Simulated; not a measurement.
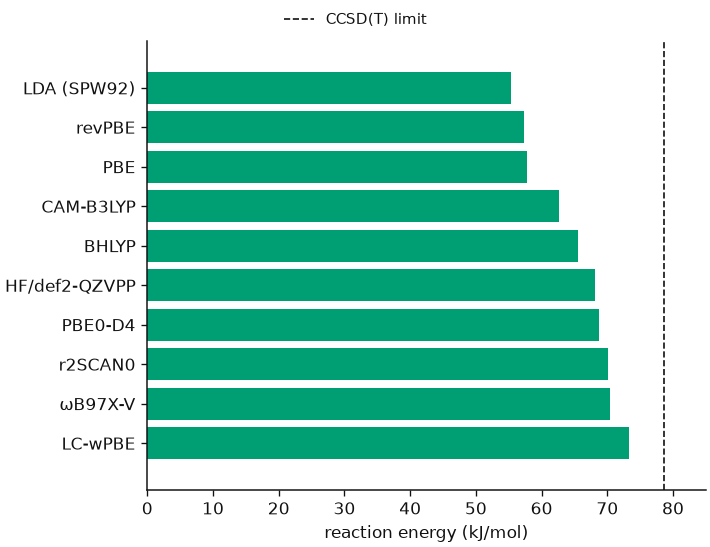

Electronic reaction energy of CH₆SSi₂ ([SiH3]C1[SiH2]S1) + NH₃ (N) → CH₅NSSi (NC1[SiH2]S1) + SiH₄ ([SiH4]) (SMILES in brackets) at several levels (functionals in def2-TZVPP unless a basis is named), isolated molecules at PBE0-D4 triple-zeta geometries, minima by their frequencies, no zero-point or thermal terms. The line is frozen-core CCSD(T) at the basis limit (MP2 extrapolated from triple and quadruple zeta, plus CCSD(T) less MP2 in a smaller set). No dispersion term is added to revPBE, PBE, CAM-B3LYP, BHLYP, r2SCAN0 and LC-wPBE. The limit lies 4.3 kJ/mol from CCSD(T)/def2-TZVPP, so the line itself is uncertain by a part of that.

**What range do the values span, the line included?**

From 55.4 kJ/mol (LDA (SPW92)) to 78.7 kJ/mol (CCSD(T) limit).

**Give the values.**

```
        level  kJ/mol  less CCSD(T) limit
  LDA (SPW92)    55.4               −23.3
       revPBE    57.4               −21.3
          PBE    57.9               −20.8
    CAM-B3LYP    62.7               −16.0
        BHLYP    65.5               −13.2
HF/def2-QZVPP    68.1               −10.5
      PBE0-D4    68.7               −10.0
      r2SCAN0    70.1                −8.6
      ωB97X-V    70.5                −8.2
      LC-wPBE    73.4                −5.3
CCSD(T) limit    78.7                 0.0
```
